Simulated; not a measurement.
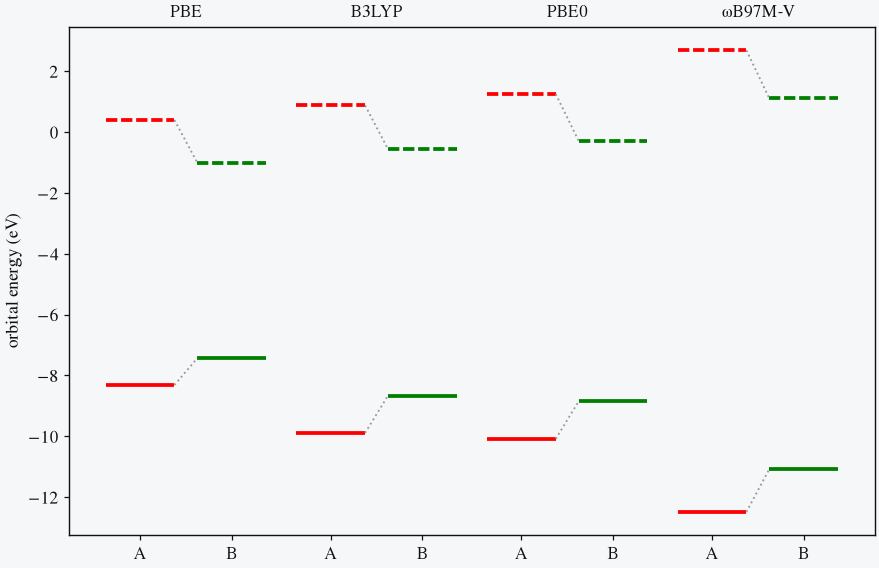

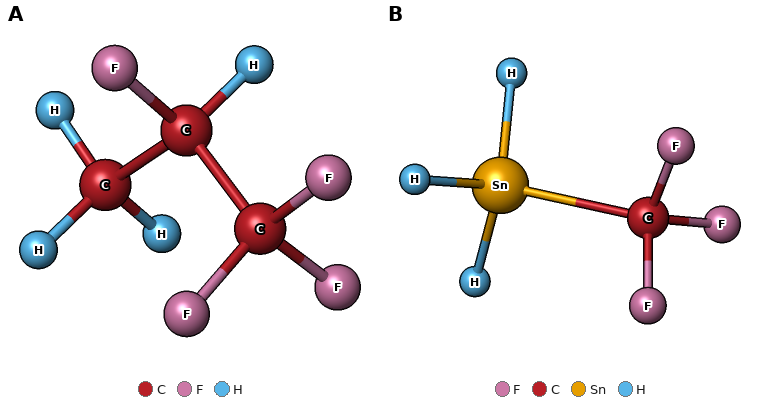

One change: A, C₃H₄F₄ (SMILES C[C@@H](F)C(F)(F)F), becomes B, CH₃F₃Sn (SMILES F[C](F)(F)[SnH3]). C₂H₄F (bound through C) on C is replaced by SnH₃. HOMO (solid) and LUMO (dashed) computed in def2-TZVPP at PBE0-D4/def2-TZVP geometries, both minima by their frequencies, gas phase. Empty levels above zero depend strongly on the basis.

Q: What does the change do to HOMO and LUMO?

A: PBE: the HOMO rises by 0.88 eV, the LUMO falls by 1.40 eV, and the separation goes from 8.71 to 6.42 eV. B3LYP: the HOMO rises by 1.23 eV, the LUMO falls by 1.44 eV, and the separation goes from 10.76 to 8.10 eV. PBE0: the HOMO rises by 1.23 eV, the LUMO falls by 1.54 eV, and the separation goes from 11.33 to 8.57 eV. ωB97M-V: the HOMO rises by 1.41 eV, the LUMO falls by 1.58 eV, and the separation goes from 15.18 to 12.19 eV.

Q: Do the functionals agree on the effect?

A: They agree on the direction for both levels; the HOMO shift lies between 0.88 and 1.41 eV and the LUMO shift between −1.58 and −1.40 eV, while the separations themselves differ by up to 6.5 eV between functionals.

Note: core potentials past krypton; spin-orbit coupling is left out, and with Sn it can shift these values.
